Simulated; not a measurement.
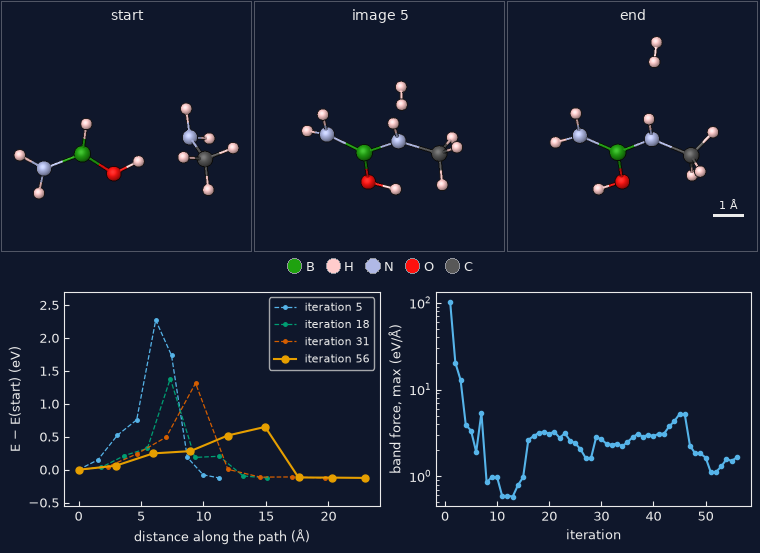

A nudged-elastic-band calculation for CH9BN2O. Images are numbered from 0 (start) to 8 (end). The plot follows the band through its iterations. Style: ball-and-stick. Shown at a tilt.

Method: RHF/6-31G* in the program. Set-up: 7 movable images; climbing image; force threshold 0.05 eV/Å; iteration limit 56; starting path through a guess of the saddle point.

> Judge this run.

The result isn't final. The band hadn't converged when the run stopped after 56 iterations. The largest component of the band force went from 100 to 1.6 eV/Å. The barrier read from it is provisional: over the last two iterations the highest image moved from 0.69 eV to 0.65 eV. The first iteration put the highest image at 30.04 eV. The energy climbs by 0.65 eV to image 5 and then falls by 0.77 eV, so the end point sits at −0.12 eV.

Limits of the set-up: Hartree-Fock leaves out electron correlation.

Time and hardware: the run behind this (14 atoms in its input) lasted 17 min of wall time on one thread of AMD EPYC 7R43 (Zen 3), with a peak memory of 0.2 GiB. The host was shared with other jobs. The program was a development build.
